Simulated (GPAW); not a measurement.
## YNiC2 (Amm2): the C K absorption edge

What does one-electron theory with a core hole give for the C K edge of YNiC2 (Amm2)?

Calculated with GPAW 26.7.0; X-ray absorption from dipole matrix elements to empty bands, plane-wave PAW LDA.

### Step 1. The starting structure

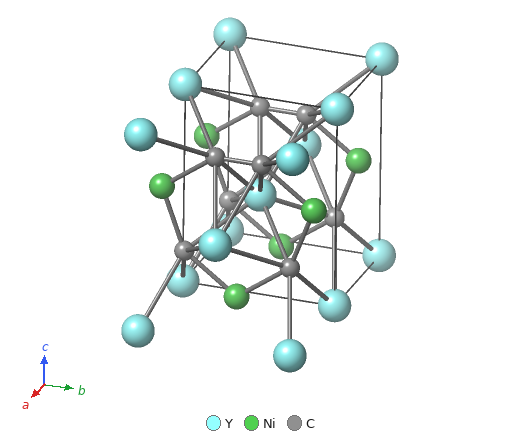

The starting structure, seen from a free direction (yttrium teal, nickel green, carbon grey). 2×1×1 cells are drawn. This picture shows the conventional cell, with its axes. Some periodic images of atoms are drawn too.

Coordinates:

```
Y Ni C
1.0
     3.61052    0.00000    0.00000
     0.00000    2.24280    2.99123
     0.00000   -2.24280    2.99123
Y Ni C
1 1 2
Direct
  0.00000 0.00314 0.00314
  0.50000 0.61343 0.61343
  0.50000 0.15059 0.45584
  0.50000 0.45584 0.15059
```

### Step 2. The field without a hole

A plain self-consistent run shows whether there is a gap and which moments survive; both decide the set-up of the core-hole run.

Input file scf.py:

```python
import numpy as np
from ase import Atoms
from ase.parallel import parprint, paropen
from gpaw import GPAW, PW, FermiDirac, Mixer, MixerDif, setup_paths
from gpaw.test import gen
setup_paths.insert(0, '.')
gen('C', name='nch1s', xcname='LDA', corehole=(1, 0, 0), write_xml=True)
from gpaw.mpi import world
world.barrier()

atoms = Atoms('YNiC2',
    cell=[[3.61051776, 0, 0],
     [0, 2.24279581, 2.99123466],
     [0, -2.24279581, 2.99123466]],
    scaled_positions=[[0, 0.00313647, 0.00313647],
     [0.5, 0.61343209, 0.61343209],
     [0.5, 0.15059106, 0.45584038],
     [0.5, 0.45584038, 0.15059106]],
    magmoms=[0.0, 2.0, 0.0, 0.0],
    pbc=True)
atoms.calc = calc = GPAW(legacy_gpaw=True, mode=PW(430), xc='LDA', setups={2: 'nch1s'},
    kpts={'size': (7, 7, 7), 'gamma': True}, occupations=FermiDirac(0.05),
    charge=0, mixer=MixerDif(0.05, 8, 50), maxiter=150,
    convergence={'density': 0.0001}, txt='scf.txt')
energy = atoms.get_potential_energy() + calc.get_reference_energy()
ef = calc.get_fermi_level()
out = dict(energy=energy, fermi=ef, forces=atoms.get_forces().tolist(), magmoms=atoms.get_magnetic_moments().tolist())
parprint(f'all-electron energy {energy:.4f} eV, Fermi level {ef:.4f} eV')
ev = np.array([[calc.get_eigenvalues(k, s) for k in range(len(calc.get_ibz_k_points()))] for s in range(calc.get_number_of_spins())])
out['homo'], out['lumo'], out['counts'] = ev[ev < ef].max(), ev[ev > ef].min(), sorted(set((ev < ef).sum((0, 2)).tolist()))
out['filled'] = (ev[:, 0] < ef).sum(1).tolist()
import json
with paropen('out.json', 'w') as f:
    json.dump(out, f)
```

On the command line:

```sh
> OMP_NUM_THREADS=1 mpirun -n 4 gpaw python scf.py
```

Numbers of over 12 decimals in the logs are rounded to 6 here.

What it wrote:

```text
Input parameters:
  convergence: {density: 0.0001}
  kpts: {gamma: True,
         size: (7, 7, 7)}
  maxiter: 150
  mixer: {backend: pulay,
          beta: 0.05,
          method: difference,
          nmaxold: 8,
          weight: 50}
  mode: {ecut: 430.0,
         name: pw}
  occupations: {fixmagmom: False,
                name: fermi-dirac,
                width: 0.05}
  setups: {2: nch1s}

Initialize ...

[... PAW data sets ...]

Reference energy: -135326.087378  # eV

Spin-polarized calculation.
Initial magnetic moment: 2.000000

[... convergence settings ...]
Symmetries present (total): 2
  [... symmetry matrices ...]

343 k-points: 7 x 7 x 7 Monkhorst-Pack grid
100 k-points in the irreducible part of the Brillouin zone
       k-points in crystal coordinates                weights
   0:     0.00000000    0.00000000    0.00000000          1/343
   1:     0.00000000    0.00000000    0.14285714          2/343
   2:     0.00000000    0.00000000    0.28571429          2/343
   3:     0.00000000    0.00000000    0.42857143          2/343
   4:     0.00000000    0.14285714   -0.42857143          2/343
   5:     0.00000000    0.14285714   -0.28571429          2/343
   6:     0.00000000    0.14285714   -0.14285714          2/343
   7:     0.00000000    0.14285714    0.00000000          2/343
   8:     0.00000000    0.14285714    0.14285714          2/343
   9:     0.00000000    0.14285714    0.28571429          2/343
          ...
  99:     0.42857143    0.42857143    0.42857143          4/343

Wave functions: Plane wave expansion
  Cutoff energy: 430.000 eV
  Number of coefficients (min, max): 966, 1000
  Pulay-stress correction: 0.000000 eV/Ang^3 (de/decut=0.000000)
  Using FFTW library
  Wavefunction extrapolation:
    Improved wavefunction reuse through dual PAW basis

Occupation numbers: Fermi-Dirac:
  width: 0.0500  # eV

Eigensolver
   Davidson(niter=2)

Densities:
  Coarse grid: 18*18*18 grid
  Fine grid: 36*36*36 grid
  Total Charge: 0.000000

Density mixing:
  Method: difference
  Backend: pulay
  Linear mixing parameter: 0.05
  old densities: 8
  Width of damping distribution: 1.1
  Damping of long wavelength oscillations: 50

[... Hamiltonian set-up ...]
Number of atoms: 4
Number of atomic orbitals: 33
Number of bands in calculation: 27
Number of valence electrons: 35
Bands to converge: occupied

... initialized

Initializing position-dependent things.

Density initialized from atomic densities
Creating initial wave functions:
  27 bands from LCAO basis set

            Ni

           CC

       Y

Atomic positions and initial magnetic moments

Positions:
   0 Y      0.000000    0.000000    0.018764    ( 0.0000,  0.0000,  0.0000)
   1 Ni     1.805259   -0.000000    3.669839    ( 0.0000,  0.0000,  2.0000)
   2 C      1.805259   -0.684612    1.813979    ( 0.0000,  0.0000,  0.0000)
   3 C      1.805259    0.684612    1.813979    ( 0.0000,  0.0000,  0.0000)

Unit cell:
           periodic     x           y           z      points  spacing
  1. axis:    yes    3.610518    0.000000    0.000000    18     0.2006
  2. axis:    yes    0.000000    2.242796    2.991235    18     0.1994
  3. axis:    yes    0.000000   -2.242796    2.991235    18     0.1994

  Lengths:   3.610518   3.738665   3.738665
  Angles:   73.724343  90.000000  90.000000

Effective grid spacing dv^(1/3) = 0.2025

iter:   1   -36.804028                   +2.0032
iter:   2   -36.843600   -0.68  -1.16    +0.8637
iter:   3   -35.715457   -1.11  -1.23    +0.1538
iter:   4   -35.533336   -1.78  -1.51    +0.0986
iter:   5   -35.532422   -2.68  -1.63    +0.0126
iter:   6   -35.628212   -1.95  -1.65    +0.0029
iter:   7   -35.519076   -2.25  -1.80    -0.0022
iter:   8   -35.521715   -3.53  -2.37    -0.0003
iter:   9   -35.515256c  -3.25  -2.31    +0.0002
iter:  10   -35.513933c  -4.73  -2.84    +0.0001
iter:  11   -35.513970c  -4.48  -3.21    +0.0001
iter:  12   -35.513808c  -5.29  -3.19    +0.0000
iter:  13   -35.513802c  -6.07  -3.90    +0.0000
iter:  14   -35.513801c  -6.11  -3.89    -0.0000
iter:  15   -35.513801c  -7.35  -4.50c   -0.0000
iter:  16   -35.513800c  -7.95c -4.61c   -0.0000

Converged after 16 iterations.

Dipole moment: (-0.000000, 0.000000, -3.556408) |e|*Ang

Total magnetic moment: (0.000000, 0.000000, -0.000000)
Local magnetic moments:
   0 Y  ( 0.000000,  0.000000,  0.000000)
   1 Ni ( 0.000000,  0.000000, -0.000001)
   2 C  ( 0.000000,  0.000000, -0.000000)
   3 C  ( 0.000000,  0.000000, -0.000000)

Energy contributions relative to reference atoms: (reference = -135326.087378)

Kinetic:        +20.394905
Potential:      -18.498048
External:        +0.000000
XC:             -37.211795
Entropy (-ST):   -0.009421
Local:           -0.194151
SIC:             +0.000000
--------------------------
Free energy:    -35.518511
Extrapolated:   -35.513800

Spin contamination: 0.000001 electrons
Showing only first 2 kpts
                      Up                     Down
 Kpt  Band  Eigenvalues  Occupancy  Eigenvalues  Occupancy
  0    15      7.17699    1.00000      7.17699    1.00000
  0    16      8.01919    1.00000      8.01919    1.00000
  0    17      9.64935    0.00033      9.64935    0.00033
  0    18      9.70699    0.00010      9.70699    0.00010

  1    15      6.88188    1.00000      6.88188    1.00000
  1    16      7.81631    1.00000      7.81631    1.00000
  1    17      9.55162    0.00232      9.55162    0.00232
  1    18     10.30930    0.00000     10.30930    0.00000

Fermi level: 9.24841

No gap
No difference between direct/indirect transitions

Forces in eV/Ang:
  0 Y     0.00000    0.00000    0.02501
  1 Ni    0.00000    0.00000    0.09758
  2 C     0.00000    0.03152   -0.06394
  3 C     0.00000   -0.03152   -0.06394
Scalar-relativistic atomic LDA calculation for C (Carbon, Z=6)
Core hole in 1s state (1s occupation: 2.0)
300 radial gridpoints.
|------------------------------------------------|
|------------------------------------------------|
[... the atom generator's iteration count ...]

Energy contributions:
-------------------------
Kinetic:      +37.233774
XC:            -4.729621
Potential:    -69.944456
-------------------------
Total:        -37.440303

state      eigenvalue         ekin         rmax
-----------------------------------------------
1s^2.0 :    -9.951671    15.733548        0.175
2s^2.0 :    -0.501207     1.649369        1.216
2p^2.0 :    -0.198967     1.233970        1.191
-----------------------------------------------
(units: Bohr and Hartree)

Generating PAW setup
Kinetic energy of the core from tauc = 31.481335
Cutoffs:
rc(s)=1.200
rc(p)=1.200
rc(d)=1.200
rc(vbar)=1.080
rc(comp)=1.200
rc(nct)=1.200

Kinetic energy of the core states: 31.467096
Charge: 0.0
Core electrons: 2.0
Valence electrons: 4.0
Pseudo-core charge: 0.032813
Shape function alpha=6.944
Pseudo-electron charge 4.032078
state    eigenvalue         norm
--------------------------------
2s(2) :    -0.501207     1.045313
*s    :     0.498793
2p(2) :    -0.198967     0.954320
*p    :     0.801033
*d    :     0.000000
--------------------------------

Diagonalizing with gridspacing h=0.050

state   all-electron     PAW
-------------------------------
2s:      -0.501207    -0.501829
2p:      -0.198967    -0.199729
*d:                    0.045938
*f:                    0.074849
-------------------------------
all-electron energy -135361.6012 eV, Fermi level 9.2484 eV
```

Run time: 29 s. Hardware: 4 MPI ranks of Arm Neoverse V2, shared host; peak memory 0.23 GiB.

The mesh shows no gap, so the system is treated as a metal and the core electron is put at the Fermi level (neutral cell).

### Step 3. Reference energy of the supercell

The photon energy needs a difference of total energies, so the cell and mesh of the coming hole run are first run without a hole.

Input file scf.py:

```python
import numpy as np
from ase import Atoms
from ase.parallel import parprint, paropen
from gpaw import GPAW, PW, FermiDirac, Mixer, MixerDif, setup_paths
from gpaw.test import gen
setup_paths.insert(0, '.')
gen('C', name='nch1s', xcname='LDA', corehole=(1, 0, 0), write_xml=True)
from gpaw.mpi import world
world.barrier()

atoms = Atoms('Y6Ni6C12',
    cell=[[-3.61051776, 0, 5.98246932],
     [-3.61051776, 0, -5.98246932],
     [0, -6.72838743, 2.99123466]],
    scaled_positions=[[0.00156824, 0.99843176, 0],
     [0.50156824, 0.49843177, 0],
     [0.1682349, 0.8317651, 0.33333333],
     [0.6682349, 0.3317651, 0.33333333],
     [0.33490157, 0.66509843, 0.66666667],
     [0.83490157, 0.16509843, 0.66666667],
     [0.05671604, 0.44328395, 0],
     [0.55671605, 0.94328395, 0],
     [0.22338271, 0.27661729, 0.33333333],
     [0.72338271, 0.77661729, 0.33333333],
     [0.39004938, 0.10995062, 0.66666667],
     [0.89004938, 0.60995062, 0.66666667],
     [0.87617042, 0.62382958, 0.10174977],
     [0.37617042, 0.12382958, 0.10174977],
     [0.04283708, 0.45716292, 0.43508311],
     [0.54283708, 0.95716292, 0.43508311],
     [0.20950375, 0.29049625, 0.76841644],
     [0.70950375, 0.79049625, 0.76841644],
     [0.9270453, 0.5729547, 0.89825023],
     [0.4270453, 0.0729547, 0.89825023],
     [0.09371197, 0.40628803, 0.23158356],
     [0.59371197, 0.90628803, 0.23158356],
     [0.26037864, 0.23962136, 0.56491689],
     [0.76037864, 0.73962136, 0.56491689]],
    magmoms=[0.0, 0.0, 0.0, 0.0, 0.0, 0.0, 2.0, 2.0, 2.0, 2.0, 2.0, 2.0, 0.0, 0.0, 0.0, 0.0, 0.0, 0.0, 0.0, 0.0, 0.0, 0.0, 0.0, 0.0],
    pbc=True)
atoms.calc = calc = GPAW(legacy_gpaw=True, mode=PW(430), xc='LDA', setups={12: 'nch1s'},
    kpts={'size': (3, 3, 3), 'gamma': True}, occupations=FermiDirac(0.1),
    charge=0, mixer=MixerDif(0.05, 8, 50), maxiter=150,
    convergence={'density': 0.0001}, txt='scf.txt')
energy = atoms.get_potential_energy() + calc.get_reference_energy()
ef = calc.get_fermi_level()
out = dict(energy=energy, fermi=ef, forces=atoms.get_forces().tolist(), magmoms=atoms.get_magnetic_moments().tolist())
parprint(f'all-electron energy {energy:.4f} eV, Fermi level {ef:.4f} eV')
ev = np.array([[calc.get_eigenvalues(k, s) for k in range(len(calc.get_ibz_k_points()))] for s in range(calc.get_number_of_spins())])
out['homo'], out['lumo'], out['counts'] = ev[ev < ef].max(), ev[ev > ef].min(), sorted(set((ev < ef).sum((0, 2)).tolist()))
out['filled'] = (ev[:, 0] < ef).sum(1).tolist()
import json
with paropen('out.json', 'w') as f:
    json.dump(out, f)
```

What it wrote:

```text
Input parameters:
  convergence: {density: 0.0001}
  kpts: {gamma: True,
         size: (3, 3, 3)}
  maxiter: 150
  mixer: {backend: pulay,
          beta: 0.05,
          method: difference,
          nmaxold: 8,
          weight: 50}
  mode: {ecut: 430.0,
         name: pw}
  occupations: {fixmagmom: False,
                name: fermi-dirac,
                width: 0.1}
  setups: {12: nch1s}

Initialize ...

[...]
2s(2) :    -0.501207     1.045313
*s    :     0.498793
2p(2) :    -0.198967     0.954320
*p    :     0.801033
*d    :     0.000000
--------------------------------

Diagonalizing with gridspacing h=0.050

state   all-electron     PAW
-------------------------------
2s:      -0.501207    -0.501829
2p:      -0.198967    -0.199729
*d:                    0.045938
*f:                    0.074849
-------------------------------
all-electron energy -812169.5658 eV, Fermi level 9.2390 eV
[key lines of the parts left out:]
Converged after 22 iterations.
Dipole moment: (-0.000000, -0.000429, -11.436372) |e|*Ang
Free energy:   -213.170848
Fermi level: 9.23902
```

It took 5.7 min on 4 MPI ranks; peak memory 0.74 GiB.

Reference energy: -812169.566 eV with the cores included.

(Continued in part 2 of 2.)

[Banner, clock and machine lines of the logs are left out without a mark of their own.]

[Logs are printed without paths, hosts, clocks, repeated set-up lines and the standing remarks that a program may print on its own settings, such as how far it seeks lower states.]

[Hosts, paths, dates, database ids (printed as entryN), source tags and the programs' standing remarks are cut or masked in the printed files.]

[Lists of maxima count a maximum above −3 eV only where it reaches 4 % of the highest in the window and stands out from its surroundings by 2 % of it (1.5 % where it reaches 55 %); shoulders and weaker maxima are passed over, and of the rest the first, up to two pre-edge ones and the few strongest are named.]
